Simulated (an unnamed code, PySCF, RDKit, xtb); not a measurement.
**CH6Cl2GeSi: ranking a sample of isomers**

Which of a sample of isomers of CH6Cl2GeSi is the most stable in the gas at 298.15 K, and what are its properties? The sample is small against all isomers, and the most stable one of this formula need not be in it. One structure proposed beforehand is put among the starts (marked given), to see whether the search confirms or beats it.

Plan: many cheap relaxations first (GFN2-xTB), then density-functional screening, relaxation at B3LYP-D3(BJ)/def2-SVP, vibrations (at GFN2-xTB) and a final energy. The numbers are computed, not measured.

3 further runs of the same task are left out: 3 set aside as unsound or not needed.

## Step 1: Drawing up candidates

Isomers were drawn by moving bonds and hydrogen atoms under normal valences; this is a sample, not all of them. O–O, O–halogen and N–halogen bonds and N–N–N chains are not drawn. That gives 18 candidates.

c001 [CH3][Ge]([SiH3])([Cl])[Cl]; c107 Cl[SiH](Cl)[CH2][GeH3]; c218 [SiH3][GeH2][CH](Cl)Cl; c241 ClC[SiH2][GeH2][Cl]; c318 Cl[CH2][GeH2][SiH2]Cl; c358 [SiH3][C](Cl)(Cl)[GeH3]; c452 [CH3][GeH2][SiH](Cl)Cl; c593 C[Si](Cl)(Cl)[GeH3]; c638 [SiH3][CH2][GeH]([Cl])[Cl]; c713 Cl[SiH2][CH2][GeH2][Cl]; c725 [SiH3][Ge@H]([Cl])[CH2]Cl; c738 C[Si@H](Cl)[GeH2][Cl]; c786 [CH3][Ge@H]([Cl])[SiH2]Cl; c830 ClC(Cl)[SiH2][GeH3]; c838 C[SiH2][GeH]([Cl])[Cl]; c843 ClC[Si@H](Cl)[GeH3]; c881 [SiH3][C@H](Cl)[GeH2][Cl]; c925 Cl[SiH2][C@H](Cl)[GeH3].

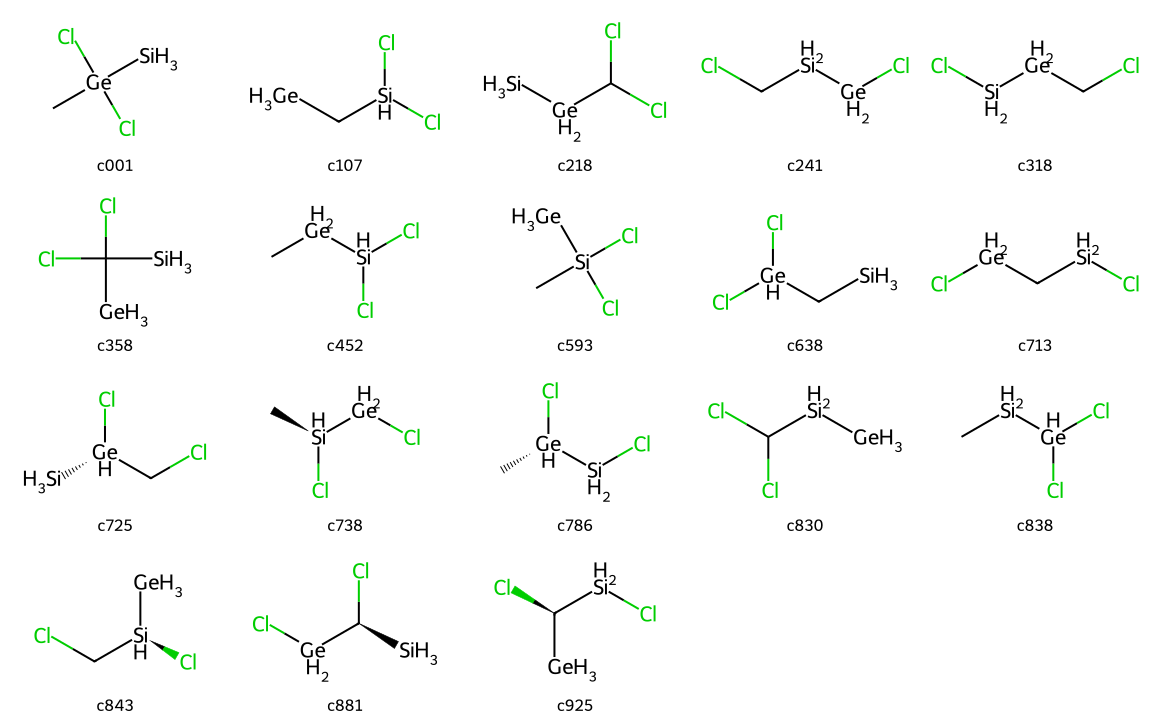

Structural formulas of the candidates.

Candidates are built by distance geometry, with a force field where one applies, in up to four conformers (letters a to d). 4 starts with atoms placed at random are added, to find patterns that the rules miss.

## Step 2: Cheap relaxation of all starts

All 39 starts are relaxed the same way. One of them, c107b (drawn by moving bonds, embedded by distance geometry and UFF), in full:

start.xyz reads:

```xyz
11
c107b
C     -0.241119    -1.808275     1.394049
Cl    -1.629817     1.116586     1.595986
Cl     1.680847     0.733575     0.855042
Ge    -0.678275    -1.890456    -0.458047
Si     0.056663    -0.042532     1.917872
H      0.388530    -0.012974     3.339907
H      0.674129    -2.390046     1.588427
H     -1.083136    -2.235672     1.970294
H     -2.014502    -1.020957    -0.772497
H      0.527777    -1.284066    -1.313464
H     -0.922908    -3.334657    -0.930377
```

Command:

```sh
$ xtb start.xyz --gfn 2 --opt
```

The log of the run, shortened:

```text
* xtb version 6.7.1
[...]
          :  # basis functions                  50          :
[...]
          :  # electrons                        32          :
[...]
          :  Hamiltonian                  GFN2-xTB          :
[...]
          :  net charge                          0          :
          :  unpaired electrons                  0          :
[...]
   *** convergence criteria satisfied after 17 iterations ***
[...]
   *** GEOMETRY OPTIMIZATION CONVERGED AFTER 7 ITERATIONS ***
[...]
   *** convergence criteria satisfied after 3 iterations ***
[...]
         ::                     SUMMARY                     ::
         :::::::::::::::::::::::::::::::::::::::::::::::::::::
         :: total energy             -18.030917072126 Eh    ::
         :: gradient norm              0.000664692062 Eh/a0 ::
         :: HOMO-LUMO gap              6.072304595746 eV    ::
         ::.................................................::
         :: SCC energy               -18.127560301342 Eh    ::
         :: -> isotropic ES            0.024013372845 Eh    ::
         :: -> anisotropic ES          0.001162825633 Eh    ::
         :: -> anisotropic XC          0.003363796705 Eh    ::
         :: -> dispersion             -0.009667761969 Eh    ::
         :: repulsion energy           0.096643229216 Eh    ::
         :: add. restraining           0.000000000000 Eh    ::
         :: total charge              -0.000000000000 e     ::
         :::::::::::::::::::::::::::::::::::::::::::::::::::::
[...]
        16        2.0000           -0.4195603             -11.4168 (HOMO)
        17                         -0.1964072              -5.3445 (LUMO)
[...]
          | TOTAL ENERGY              -18.030917072126 Eh   |
          | GRADIENT NORM               0.000664692062 Eh/α |
          | HOMO-LUMO GAP               6.072304595746 eV   |
           -------------------------------------------------
[...]
```

## Step 3: The minima found

39 of the 39 relaxations converged; 1 ended on a minimum already found. 38 distinct structures remain, the lowest 22 here:

| label | start | SMILES after | spin | energy (kcal/mol) |
| --- | --- | --- | --- | --- |
| c001a | drawn | [CH3][Ge]([SiH3])([Cl])[Cl] | singlet | 0.0 |
| c838b | drawn | C[SiH2][GeH]([Cl])[Cl] | singlet | 2.2 |
| c838a | drawn | C[SiH2][GeH]([Cl])[Cl] | singlet | 2.3 |
| c786b | drawn | [CH3][Ge@H]([Cl])[SiH2]Cl | singlet | 7.6 |
| c786a | drawn | [CH3][Ge@H]([Cl])[SiH2]Cl | singlet | 7.9 |
| c738b | drawn | C[Si@H](Cl)[GeH2][Cl] | singlet | 10.2 |
| c738c | drawn | C[Si@H](Cl)[GeH2][Cl] | singlet | 10.4 |
| c738a | drawn | C[Si@H](Cl)[GeH2][Cl] | singlet | 10.6 |
| c638a | given | [SiH3][CH2][GeH]([Cl])[Cl] | singlet | 11.8 |
| c713a | drawn | Cl[SiH2][CH2][GeH2][Cl] | singlet | 15.7 |
| c452b | drawn | [CH3][GeH2][SiH](Cl)Cl | singlet | 16.2 |
| c452a | drawn | [CH3][GeH2][SiH](Cl)Cl | singlet | 16.3 |
| c713b | drawn | Cl[SiH2][CH2][GeH2][Cl] | singlet | 16.5 |
| c713c | drawn | Cl[SiH2][CH2][GeH2][Cl] | singlet | 16.5 |
| c593a | drawn | C[Si](Cl)(Cl)[GeH3] | singlet | 19.7 |
| c107b | drawn | Cl[SiH](Cl)[CH2][GeH3] | singlet | 24.9 |
| c107a | drawn | Cl[SiH](Cl)[CH2][GeH3] | singlet | 25.0 |
| c725a | drawn | [SiH3][Ge@H]([Cl])[CH2]Cl | singlet | 39.6 |
| c725b | drawn | [SiH3][Ge@H]([Cl])[CH2]Cl | singlet | 40.8 |
| c241a | drawn | ClC[SiH2][GeH2][Cl] | singlet | 41.5 |
| c241c | drawn | ClC[SiH2][GeH2][Cl] | singlet | 41.6 |
| c241b | drawn | ClC[SiH2][GeH2][Cl] | singlet | 41.7 |

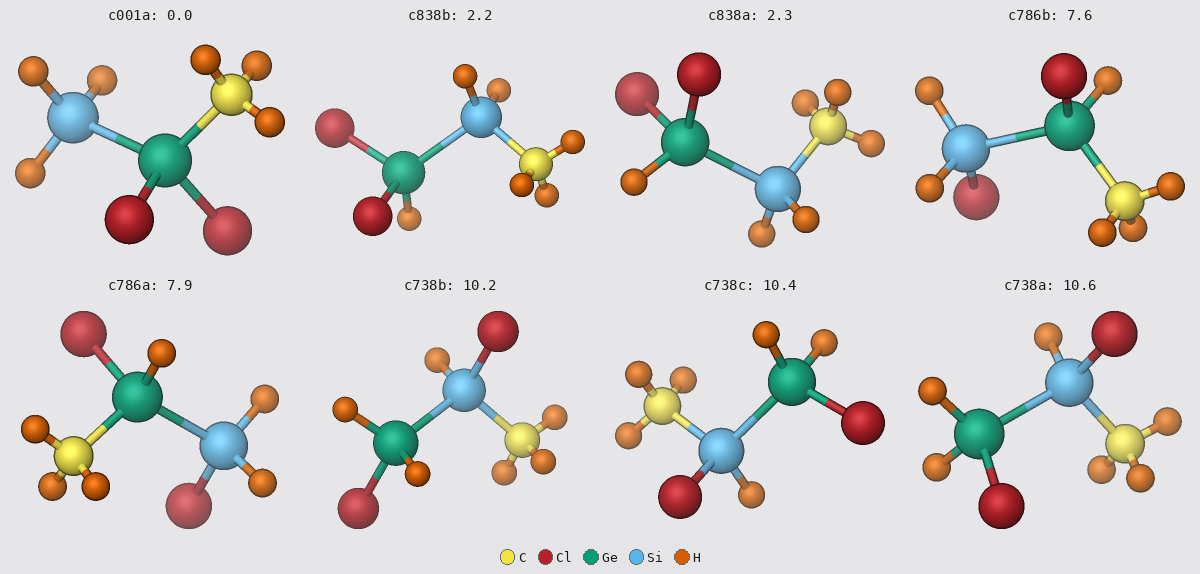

The 8 lowest minima that did not fall apart, with their GFN2-xTB energies in kcal/mol.

## Step 4: Single points on the low minima

A choice of the minima (the low ones first, few conformers of a pattern, up to a cap) and the lowest that fell apart get a single point at r2SCAN-D4/def2-SVP on the tight-binding geometry, and one at HF/STO-3G for comparison. The lowest singlets are also tried as triplets at the same geometry (label ending in t). Within 30 kcal/mol but not screened, among others: c738a, c713c, c593a, c107b, c107a. The first, c001a:

input.yaml reads:

```yaml
crystal:
  periodic: [false, false, false]
  atoms:
    - {symbol: C, position_ang: [1.376048, -1.708635, 0.677926]}
    - {symbol: Cl, position_ang: [-1.402763, -3.096912, 1.771987]}
    - {symbol: Cl, position_ang: [-0.534350, -3.269985, -1.500587]}
    - {symbol: Ge, position_ang: [-0.559633, -1.916226, 0.177060]}
    - {symbol: Si, position_ang: [-1.869259, 0.044667, -0.275568]}
    - {symbol: H, position_ang: [1.922325, -1.213052, -0.119188]}
    - {symbol: H, position_ang: [1.469766, -1.120077, 1.585672]}
    - {symbol: H, position_ang: [1.820696, -2.685396, 0.849325]}
    - {symbol: H, position_ang: [-3.245233, -0.317562, -0.605197]}
    - {symbol: H, position_ang: [-1.839161, 0.888831, 0.917574]}
    - {symbol: H, position_ang: [-1.248687, 0.752451, -1.393992]}
basis:
  gaussian: {orbitals: def2-SVP}
hamiltonian: {xc: r2scan, dispersion: d4}
scf: {lower_state_search: off}
```

Command:

```sh
$ dft run input.yaml --threads 2 --pin off --max-ram 4350MiB --events-out events.jsonl --progress --plain --runs-dir runs
```

The log of the run, shortened:

```text
Warning: RAYON_NUM_THREADS=2 ignored (pool sized by the plan → 2); use --threads N
Functional definition: r2SCAN
  name "r2SCAN"
[...]
1443 factors; their error is unknown
[...]
mean field -90557.45046039 eV, -3327.9249223749 hartree, gradient 9.0e-6 eV, S^2 0.000000; 0 other end points of the search recorded, 0 dependent functions left out
reference -90557.45047074 eV, -3327.9249227551 hartree; 46, 46 occupied and 84, 84 virtual orbitals, 1443 factors
Total energy: -90557.53103795 eV, -3327.9278835454 hartree
Checks for a lower state left out: stability, starts, cluster_reference, orbital_swaps, neighbouring_geometries, increment
```

It took 2.8 s on 2 threads of Arm Neoverse V2, shared host; peak memory 0.18 GiB.

Relative energies in kcal/mol, each column from its lowest structure that stays in one piece:

| label | SMILES | spin | GFN2-xTB | HF/STO-3G | r2SCAN-D4/def2-SVP |
| --- | --- | --- | --- | --- | --- |
| c452a | [CH3][GeH2][SiH](Cl)Cl | singlet | 16.3 | 4.4 | 0.0 |
| c452b | [CH3][GeH2][SiH](Cl)Cl | singlet | 16.2 | 4.6 | 0.5 |
| c738b | C[Si@H](Cl)[GeH2][Cl] | singlet | 10.2 | 1.3 | 1.4 |
| c738c | C[Si@H](Cl)[GeH2][Cl] | singlet | 10.4 | 2.2 | 2.7 |
| c838a | C[SiH2][GeH]([Cl])[Cl] | singlet | 2.3 | 1.1 | 3.1 |
| c001a | [CH3][Ge]([SiH3])([Cl])[Cl] | singlet | 0.0 | 0.0 | 3.6 |
| c838b | C[SiH2][GeH]([Cl])[Cl] | singlet | 2.2 | 1.3 | 3.7 |
| c786b | [CH3][Ge@H]([Cl])[SiH2]Cl | singlet | 7.6 | 3.5 | 4.8 |
| c786a | [CH3][Ge@H]([Cl])[SiH2]Cl | singlet | 7.9 | 4.3 | 5.6 |
| c713a | Cl[SiH2][CH2][GeH2][Cl] | singlet | 15.7 | 9.0 | 6.7 |
| c713b | Cl[SiH2][CH2][GeH2][Cl] | singlet | 16.5 | 8.5 | 6.8 |
| c638a | [SiH3][CH2][GeH]([Cl])[Cl] | singlet | 11.8 | 9.5 | 9.0 |
| c701 | [ClH].[Cl][Ge]1[CH2][SiH]1.[H][H] ‡ | singlet | 86.7 | 196.6 | 117.9 |
| c738bt | C[Si@H](Cl)[GeH2][Cl] | triplet | – | – | 122.7 |
| c452at | [CH3][GeH2][SiH](Cl)Cl | triplet | – | – | 134.6 |

‡ marks the bonded skeleton alone, with all bonds drawn single: no Lewis structure was assigned that passes a check against the bond lengths.

Measured from c452a, GFN2-xTB misplaces c001a by 20 kcal/mol against r2SCAN-D4/def2-SVP, so minima dropped on its energies alone could hide the lowest isomer.

## Step 5: Third filter: density-functional geometries

5 candidates are relaxed at B3LYP-D3(BJ)/def2-SVP (chosen among the lowest in one piece). The first, c452a:

input.yaml reads:

```yaml
crystal:
  periodic: [false, false, false]
  atoms:
    - {symbol: C, position_ang: [-0.083575, -2.990753, 0.180686]}
    - {symbol: Cl, position_ang: [1.705881, 0.813996, 0.447669]}
    - {symbol: Cl, position_ang: [-0.278801, 0.494261, -2.145247]}
    - {symbol: Ge, position_ang: [-1.069346, -1.387032, 0.760323]}
    - {symbol: Si, position_ang: [-0.216424, 0.601218, -0.130444]}
    - {symbol: H, position_ang: [-0.107585, -3.079587, -0.903326]}
    - {symbol: H, position_ang: [0.956712, -2.927213, 0.491374]}
    - {symbol: H, position_ang: [-0.511560, -3.895294, 0.606176]}
    - {symbol: H, position_ang: [-2.521948, -1.563144, 0.401727]}
    - {symbol: H, position_ang: [-1.080149, -1.347584, 2.266400]}
    - {symbol: H, position_ang: [-0.913822, 1.824775, 0.248848]}
basis:
  gaussian:
    orbitals: def2-SVP
scf:
  lower_state_search: "off"
relax:
  f_tol: 0.006
hamiltonian:
  xc: {name: B3LYP}
  dispersion: d3bj
```

Command:

```sh
$ dft run input.yaml --threads 2 --pin off --max-ram 4350MiB --events-out events.jsonl --progress --plain --runs-dir runs
```

The log of the run, shortened:

```text
Warning: RAYON_NUM_THREADS=2 ignored (pool sized by the plan → 2); use --threads N
[...]
Functional definition: B3LYP
  name "B3LYP"
[...]
1344 factors; integrals over basis functions are off by at most 3.7e-4 eV
[...]
mean field -90563.09265119 eV, -3328.1322690624 hartree, gradient 2.0e-6 eV, S^2 0.000000; 0 other end points of the search recorded, 0 dependent functions left out
[...]
Atom 7 at    -0.415261    -3.874268     0.539223 Å, force     0.000545     0.002296    -0.000510 eV/Å
Atom 8 at    -2.637155    -1.582402     0.394775 Å, force    -0.000920     0.000410    -0.000376 eV/Å
Atom 9 at    -1.107306    -1.351658     2.377319 Å, force    -0.000236     0.000661     0.000988 eV/Å
Atom 10 at    -0.853657     1.858120     0.205566 Å, force     0.000367     0.000124     0.000017 eV/Å
Dipole moment:    -0.201193    -0.184282     0.175552 e Å
Checks for a lower state left out: stability, starts, cluster_reference, orbital_swaps, neighbouring_geometries, increment
```

Wall time 25 s (2 threads of Arm Neoverse V2, shared host); peak memory 0.32 GiB.

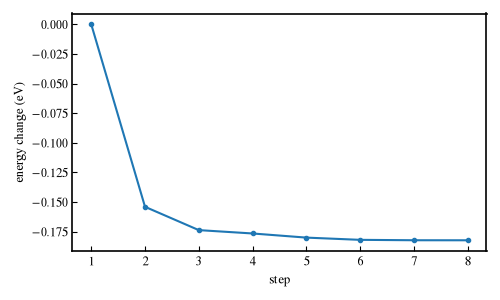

Energy along the run, all evaluated steps.

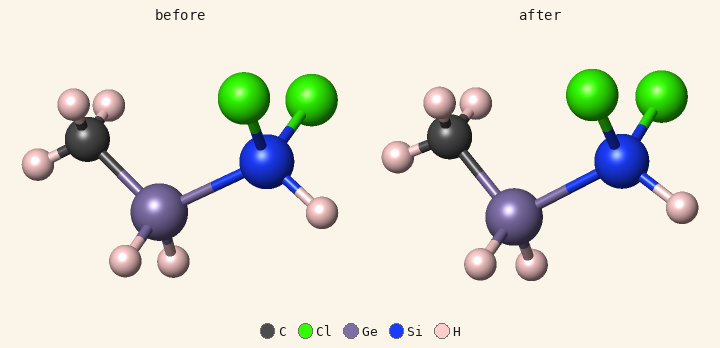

Before and after, at one scale.

After the run. Bond lengths: C1–Ge4 1.967 Å, Cl2–Si5 2.086 Å, Cl3–Si5 2.086 Å, Ge4–Si5 2.383 Å, C1–H6 1.100 Å, C1–H7 1.100 Å, C1–H8 1.100 Å, Ge4–H9 1.544 Å, Ge4–H10 1.544 Å, Si5–H11 1.485 Å. Some angles: C1–Ge4–Si5 105.4°, Cl2–Si5–Cl3 108.7°, Cl2–Si5–Ge4 107.1°, Cl3–Si5–Ge4 107.1°, C1–Ge4–H9 111.3°, C1–Ge4–H10 111.3°, Si5–Ge4–H9 109.9°, Si5–Ge4–H10 109.9°, Ge4–C1–H6 109.3°, Ge4–C1–H7 109.3°.

## Step 6: The relaxed candidates

| label | spin | r2SCAN-D4/def2-SVP (kcal/mol) | B3LYP-D3(BJ)/def2-SVP, relaxed (kcal/mol) | time |
| --- | --- | --- | --- | --- |
| c452a | singlet | 0.0 | 0.0 | 25 s |
| c738b | singlet | 1.4 | 0.3 | 43 s |
| c452b | singlet | 0.5 | 0.7 | 43 s |
| c738c | singlet | 2.7 | 2.0 | 28 s |
| c838a | singlet | 3.1 | 2.6 | 31 s |

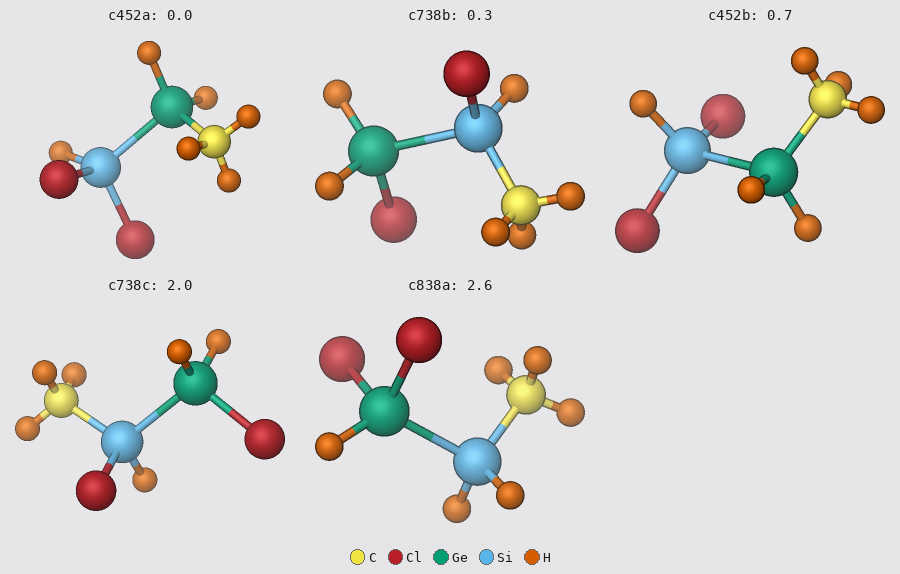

The relaxed structures, with energies at B3LYP-D3(BJ)/def2-SVP in kcal/mol.

## Step 7: Vibrations and thermal terms

The lowest few in one piece go on as finalists (c838a drops out). In this search the thermal terms come from GFN2-xTB at its own nearest minimum. The first, c452a:

start.xyz reads:

```xyz
11
c452a
C     -0.059619    -2.907492     0.154795
Cl     1.760668     0.637264     0.492822
Cl    -0.291959     0.317487    -2.185689
Ge    -1.165142    -1.430474     0.836185
Si    -0.233158     0.546955    -0.113257
H     -0.101666    -2.915671    -0.943875
H      0.983638    -2.754219     0.466322
H     -0.415261    -3.874268     0.539223
H     -2.637155    -1.582402     0.394775
H     -1.107306    -1.351658     2.377319
H     -0.853657     1.858120     0.205566
```

Command:

```sh
$ xtb start.xyz --gfn 2 --ohess tight
```

The log of the run, shortened:

```text
[...]
         ::                     SUMMARY                     ::
         :::::::::::::::::::::::::::::::::::::::::::::::::::::
         :: total energy             -18.044545411579 Eh    ::
         :: gradient norm              0.000130051856 Eh/a0 ::
         :: HOMO-LUMO gap              4.928699194948 eV    ::
         ::.................................................::
         :: SCC energy               -18.143528236918 Eh    ::
         :: -> isotropic ES            0.022935652420 Eh    ::
         :: -> anisotropic ES          0.000077651553 Eh    ::
         :: -> anisotropic XC          0.003555522442 Eh    ::
         :: -> dispersion             -0.008933688663 Eh    ::
         :: repulsion energy           0.098982825339 Eh    ::
         :: add. restraining           0.000000000000 Eh    ::
         :: total charge              -0.000000000000 e     ::
         :::::::::::::::::::::::::::::::::::::::::::::::::::::
[...]
          | TOTAL ENERGY              -18.044545411607 Eh   |
          | TOTAL ENTHALPY            -17.972036558764 Eh   |
          | TOTAL FREE ENERGY         -18.018734738617 Eh   |
          | GRADIENT NORM               0.000130063797 Eh/α |
[...]
```

## Step 8: Thermal terms of the finalists

As xtb prints them, at 298.15 K, with its own treatment of low modes:

| label | SMILES | spin | lowest mode (cm⁻¹) | zero-point (kcal/mol) | G − E (kcal/mol) |
| --- | --- | --- | --- | --- | --- |
| c452a | [CH3][GeH2][SiH](Cl)Cl | singlet | 15 | 39.0 | 16.2 |
| c738b | C[Si@H](Cl)[GeH2][Cl] | singlet | 8 | 38.7 | 15.7 |
| c452b | [CH3][GeH2][SiH](Cl)Cl | singlet | 19 | 39.0 | 16.3 |
| c738c | C[Si@H](Cl)[GeH2][Cl] | singlet | 11 | 38.8 | 15.8 |

## Step 9: Last filter: a higher level

Each finalist gets a single point at CCSD(T)/def2-SVP + MP2/def2-TZVPP - MP2/def2-SVP.

c452a, CCSD(T)/def2-SVP:

input.yaml reads:

```yaml
crystal:
  periodic: [false, false, false]
  atoms:
    - {symbol: C, position_ang: [-0.059619, -2.907492, 0.154795]}
    - {symbol: Cl, position_ang: [1.760668, 0.637264, 0.492822]}
    - {symbol: Cl, position_ang: [-0.291959, 0.317487, -2.185689]}
    - {symbol: Ge, position_ang: [-1.165142, -1.430474, 0.836185]}
    - {symbol: Si, position_ang: [-0.233158, 0.546955, -0.113257]}
    - {symbol: H, position_ang: [-0.101666, -2.915671, -0.943875]}
    - {symbol: H, position_ang: [0.983638, -2.754219, 0.466322]}
    - {symbol: H, position_ang: [-0.415261, -3.874268, 0.539223]}
    - {symbol: H, position_ang: [-2.637155, -1.582402, 0.394775]}
    - {symbol: H, position_ang: [-1.107306, -1.351658, 2.377319]}
    - {symbol: H, position_ang: [-0.853657, 1.858120, 0.205566]}
basis:
  gaussian:
    orbitals: def2-SVP
total_charge: 0
correlation:
  method: ccsd_t
  frozen_orbitals: {Ge: 9, Si: 5, Cl: 5, H: 0, C: 1}
```

Command:

```sh
$ dft run input.yaml --threads 2 --pin off --max-ram 4350MiB --events-out events.jsonl --progress --plain --runs-dir runs
```

The log of the run, shortened:

```text
Warning: RAYON_NUM_THREADS=2 ignored (pool sized by the plan → 2); use --threads N
Functional definition: HF
  name "HF"
[...]
1260 factors; integrals over basis functions are off by at most 1.4e-3 eV
[...]
mean field -90453.28357483 eV, -3324.0968599374 hartree, gradient 1.7e-6 eV, S^2 0.000000; 0 other end points of the search recorded, 0 dependent functions left out
25 core orbitals not correlated: weight in the atoms' cores, before any rotation towards them, 1.000 or more for the frozen orbitals, at most 0.000 for the correlated occupied ones
reference -90453.28357483 eV, -3324.0968599374 hartree; 21, 21 occupied and 84, 84 virtual orbitals, 1260 factors
second order -20.08397451 eV of doubles, -0.00000000 eV of singles
cycle   1  -20.97562786 eV  change   -8.9e-1 eV  update   1.0e-1
[...]
cycle   8  -21.62979444 eV  change   -1.8e-5 eV  update   2.5e-5
perturbative correction -0.57406459 eV, -0.0210964847 hartree
Total energy: -90475.48743386 eV, -3324.9128367065 hartree
```

It took 20 s on 2 threads of Arm Neoverse V2, shared host; peak memory 0.72 GiB.

(Continued in part 2 of 2.)
